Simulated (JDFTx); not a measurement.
## H2O: solvation calculation

H2O (3 atoms in the cell), computed with Kohn-Sham DFT of a periodic cell, RPBE, PseudoDojo-SR-PBE-0.5-standard, no spin polarisation (JDFTx 1.7.0 (patched build)).

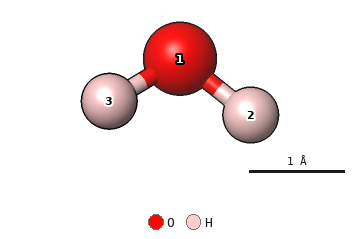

The structure (ball-and-stick view of the molecule without its box, seen at a tilt; atoms are numbered from 1 in the order of the input). An atom can appear more than once, as a periodic image.

### Input
```
lattice \
   18.8972612463     0.0000000000     0.0000000000 \
    0.0000000000    20.7869873709     0.0000000000 \
    0.0000000000     0.0000000000    18.8972612463
coords-type Lattice
ion O      0.4628400000     0.5292090900     0.4823100000 1
ion H      0.5397600000     0.5608636400     0.5279000000 1
ion H      0.4767300000     0.4429545500     0.4789000000 1

ion-species pseudo/O.upf
ion-species pseudo/H.upf
elec-cutoff 42
elec-ex-corr gga-x-rpbe gga-c-pbe
kpoint-folding 1 1 1
elec-n-bands 4
electronic-minimize nIterations 100 energyDiffThreshold 1e-06
fluid LinearPCM
pcm-variant CANDLE
fluid-solvent H2O
fluid-minimize nIterations 200 knormThreshold 1e-10
initial-state vacuum.$VAR
core-overlap-check none
forces-output-coords Cartesian

dump-name fluid.$VAR
dump End Ecomponents EigStats BandEigs Kpoints Forces ElecDensity Dtot KEdensity
```

Run on 1 thread of Arm Neoverse V2, 112 GiB of memory available, shared host.

Launch command:
```bash
jdftx -c 1 -i fluid.in -o fluid.out
```

### Output
```
*************** JDFTx 1.7.0 (patched build) ***************

Input parsed successfully to the following command list (including defaults):
[... the input with its defaults ...]

---------- Setting up symmetries ----------

Found 16 point-group symmetries of the bravais lattice
Found 1 space-group symmetries with basis
Applied RMS atom displacement 0 bohrs to make symmetries exact.

---------- Initializing the Grid ----------
R =
[      18.8973            0            0  ]
[            0       20.787            0  ]
[            0            0      18.8973  ]
unit cell volume = 7423.17
G =
[   0.332492          0          0  ]
[          0   0.302265          0  ]
[          0          0   0.332492  ]
Minimum fftbox size, Smin = [  112  124  112  ]
Chosen fftbox size, S = [  112  126  112  ]

---------- Exchange Correlation functional ----------
Initialized LibXC exchange functional 'Hammer, Hansen, and Norskov'
Initialized LibXC correlation functional 'Perdew, Burke & Ernzerhof'

---------- Setting up pseudopotentials ----------
Width of ionic core gaussian charges (only for fluid interactions / plotting) set to 0.274221

Reading pseudopotential file 'pseudo/O.upf':
  'O' pseudopotential, 'PBE' functional
  Generated using ONCVPSP code by D. R. Hamann
  6 valence electrons, 2 orbitals, 5 projectors, 936 radial grid points, with lMax = 2
    2S    l: 0   occupation:  2.0   eigenvalue: -0.880572
    2P    l: 1   occupation:  4.0   eigenvalue: -0.331869
  Core radius for overlap checks: 1.39 bohrs.

Reading pseudopotential file 'pseudo/H.upf':
  'H' pseudopotential, 'PBE' functional
  Generated using ONCVPSP code by D. R. Hamann
  1 valence electrons, 1 orbitals, 3 projectors, 1001 radial grid points, with lMax = 1
    1S    l: 0   occupation:  1.0   eigenvalue: -0.238602
  Core radius for overlap checks: 0.96 bohrs.

Initialized 2 species with 3 total atoms.

Folded 1 k-points by 1x1x1 to 1 k-points.

---------- Setting up k-points, bands, fillings ----------
No reducable k-points.
Computing the number of bands and number of electrons
Calculating initial fillings.
nElectrons:   8.000000   nBands: 4   nStates: 1

----- Setting up reduced wavefunction bases (one per k-point) -----
average nbasis = 96493.000 , ideal nbasis = 96506.645

Initializing DFT-D2 calculator for fluid / solvation:
	 O:  C6:   12.14 Eh-a0^6  R0: 2.536 a0
	 H:  C6:    2.43 Eh-a0^6  R0: 1.892 a0

---------- Setting up ewald sum ----------
Optimum gaussian width for ewald sums = 6.480168 bohr.
Real space sum over 1089 unit cells with max indices [  5  4  5  ]
Reciprocal space sum over 2197 terms with max indices [  6  6  6  ]

---------- Allocating electronic variables ----------
Reading eigenvalues from 'vacuum.eigenvals'.
Initializing wave functions:  reading from 'vacuum.wfns'
----- createFluidSolver() ----- (Fluid-side solver setup)
   Initializing fluid molecule 'H2O'
     Initializing site 'O'
       Electron density: proportional to exp(-r/0.36935)*erfc((r-0.51523)/0.36823) with norm 6.826
       Charge density: gaussian nuclear width 0.478731 with net site charge 0.826
       Polarizability: cuspless exponential with width 0.32 and norm 3.73
       Hard sphere radius: 2.57003 bohrs
       Positions in reference frame:
         [ +0.000000 +0.000000 +0.000000 ]
     Initializing site 'H'
       Electron density: proportional to exp(-r/0.34641)*erfc((r-0)/0.390882) with norm 0.587
       Charge density: gaussian nuclear width 0.377945 with net site charge -0.413
       Polarizability: cuspless exponential with width 0.39 and norm 3.3
       Positions in reference frame:
         [ +0.000000 -1.441945 +1.122523 ]
         [ +0.000000 +1.441945 +1.122523 ]
     Net charge: 0   dipole magnitude: 0.927204
     Initializing spherical shell mfKernel with radius 2.61727 Bohr
     deltaS corrections:
       site 'O': -7.54299
       site 'H': -6.83917

Correction to mu due to finite nuclear width = -0.000509191
   Cavity determined by nc: 0.00142 and sigma: 0.707107
   Nonlocal vdW cavity from gaussian model electron density with norm = 8 and sigma = 0.993594 bohr
   Charge asymmetry in cavity with sensitivity pCavity = 36.5 e-bohr/Eh
   Electrostatic cavity expanded by eta = 1.46 bohrs
   Weighted density cavitation model constrained by Nbulk: 0.0049383 bohr^-3, Pvap: 3.14029 kPa, Rvdw: 2.61727 bohr and sigmaBulk: 4.62e-05 Eh/bohr^2 at T: 298 K.
   Weighted density dispersion model using vdW pair potentials with single solvent site with sqrtC6eff: 0.77 SI.

-------- Electronic minimization -----------
	Linear fluid (dielectric constant: 78.4) occupying 0.916882 of unit cell:	Completed after 7 iterations at
ElecMinimize: Iter:   0  Etot: -17.225779106583229  |grad|_K:  7.012e-05  alpha:  1.000e+00
	Linear fluid (dielectric constant: 78.4) occupying 0.918609 of unit cell:	Completed after 4 iterations at
	Linear fluid (dielectric constant: 78.4) occupying 0.918743 of unit cell:	Completed after 1 iterations at
ElecMinimize: Iter:   1  Etot: -17.227818183395485  |grad|_K:  4.376e-05  alpha:  1.074e+00  linmin: -2.197e-02
	Linear fluid (dielectric constant: 78.4) occupying 0.919619 of unit cell:	Completed after 3 iterations at
	Linear fluid (dielectric constant: 78.4) occupying 0.919330 of unit cell:	Completed after 1 iterations at
ElecMinimize: Iter:   2  Etot: -17.228355555145708  |grad|_K:  2.587e-05  alpha:  7.145e-01  linmin:  4.159e-03
	Linear fluid (dielectric constant: 78.4) occupying 0.919518 of unit cell:	Completed after 2 iterations at
	Linear fluid (dielectric constant: 78.4) occupying 0.919506 of unit cell:	Completed after 0 iterations at
ElecMinimize: Iter:   3  Etot: -17.228527040154699  |grad|_K:  1.621e-05  alpha:  6.669e-01  linmin: -5.986e-03
	Linear fluid (dielectric constant: 78.4) occupying 0.919520 of unit cell:	Completed after 0 iterations at
	Linear fluid (dielectric constant: 78.4) occupying 0.919519 of unit cell:	Completed after 0 iterations at
ElecMinimize: Iter:   4  Etot: -17.228588481640710  |grad|_K:  9.791e-06  alpha:  6.027e-01  linmin: -3.759e-03
	Linear fluid (dielectric constant: 78.4) occupying 0.919494 of unit cell:	Completed after 0 iterations at
	Linear fluid (dielectric constant: 78.4) occupying 0.919491 of unit cell:	Completed after 0 iterations at
ElecMinimize: Iter:   5  Etot: -17.228613771226101  |grad|_K:  5.609e-06  alpha:  6.807e-01  linmin:  2.438e-05
	Linear fluid (dielectric constant: 78.4) occupying 0.919472 of unit cell:	Completed after 0 iterations at
	Linear fluid (dielectric constant: 78.4) occupying 0.919473 of unit cell:	Completed after 0 iterations at
ElecMinimize: Iter:   6  Etot: -17.228621674306648  |grad|_K:  3.002e-06  alpha:  6.547e-01  linmin: -8.410e-02
	Linear fluid (dielectric constant: 78.4) occupying 0.919465 of unit cell:	Completed after 0 iterations at
	Linear fluid (dielectric constant: 78.4) occupying 0.919464 of unit cell:	Completed after 0 iterations at
ElecMinimize: Iter:   7  Etot: -17.228623770189152  |grad|_K:  1.740e-06  alpha:  6.910e-01  linmin:  9.835e-03
	Linear fluid (dielectric constant: 78.4) occupying 0.919460 of unit cell:	Completed after 0 iterations at
	Linear fluid (dielectric constant: 78.4) occupying 0.919460 of unit cell:	Completed after 0 iterations at
ElecMinimize: Iter:   8  Etot: -17.228624467293770  |grad|_K:  9.200e-07  alpha:  6.026e-01  linmin: -1.202e-05
	Linear fluid (dielectric constant: 78.4) occupying 0.919457 of unit cell:	Completed after 0 iterations at
	Linear fluid (dielectric constant: 78.4) occupying 0.919457 of unit cell:	Completed after 0 iterations at
ElecMinimize: Iter:   9  Etot: -17.228624681783323  |grad|_K:  4.983e-07  alpha:  6.566e-01  linmin: -2.825e-05
ElecMinimize: Converged (|Delta Etot|<1.000000e-06 for 2 iters).
Setting wave functions to eigenvectors of Hamiltonian
WARNING: the partial cores' own exchange and correlation, taken off the total, pulls at atoms by up to 2.3e-03 Eh/a0
   and adds -0.000 GPa to the pressure: cores overlap, or the grid is coarse for them. See exc-core.

# Ionic positions in lattice coordinates:
ion O   0.462840000000000   0.529209090000000   0.482310000000000 1
ion H   0.539760000000000   0.560863640000000   0.527900000000000 1
ion H   0.476730000000000   0.442954550000000   0.478900000000000 1

# Forces in Cartesian coordinates:
force O  -0.009035397677718   0.008643392394731  -0.005255120640131 1
force H   0.005745105884351   0.001953282998552   0.003339137280748 1
force H   0.001538273916705  -0.006782725677717   0.000047107399656 1

# Energy components:
   A_diel =       -0.0163954432767219
   Eewald =        2.3375075562125507
       EH =       16.8467461268562069
     Eloc =      -41.4652305980850500
      Enl =       -2.8555081281310519
      Exc =       -4.9296536318419406
 Exc_core =        0.5314272745757065
       KE =       12.3224821619069811
-------------------------------------
     Etot =      -17.2286246817833231

IonicMinimize: Iter:   0  Etot: -17.228624681783323  |grad|_K:  5.510e-03
IonicMinimize: None of the convergence criteria satisfied after 0 iterations.

#--- Lowdin population analysis ---
# oxidation-state O -0.787
# oxidation-state H +0.458 +0.458

Dumping 'fluid.eigStats' ...
	eMin: -0.919518 at state 0 ( [ +0.000000 +0.000000 +0.000000 ] spin 0 )
	HOMO: -0.260603 at state 0 ( [ +0.000000 +0.000000 +0.000000 ] spin 0 )
	mu  : unavailable
	LUMO: unavailable
	eMax: -0.260603 at state 0 ( [ +0.000000 +0.000000 +0.000000 ] spin 0 )
	HOMO-LUMO gap: unavailable
	Optical gap  : unavailable
Done!
```

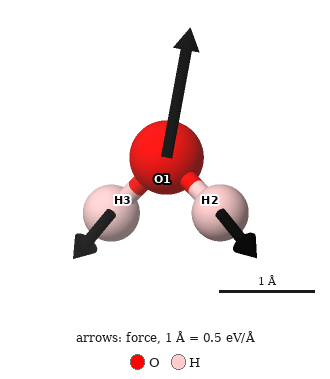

Forces on the atoms as black arrows (ball-and-stick view of the molecule without its box, seen at a tilt; atoms are numbered from 1 in the order of the input). The largest act on O1 (0.70 eV/Å); H2, H3 (0.36 eV/Å). The geometry is not a stationary point of this energy.

### Key numbers

```json
{"quantity": "outcome", "value": "converged"}
{"quantity": "electrons treated", "value": "8"}
{"quantity": "free energy", "value": "−468.8148 eV"}
{"quantity": "largest force (length of the vector)", "value": "0.697 eV/Å"}
{"quantity": "wall time", "value": "52 s"}
{"quantity": "peak memory", "value": "0.57 GiB"}
```

### Notes

Notes on the run: WARNING: the partial cores' own exchange and correlation, taken off the total, pulls at atoms by up to 2.3e-03 Eh/a0. Points of doubt noted for this run: forces on coarse density grid.
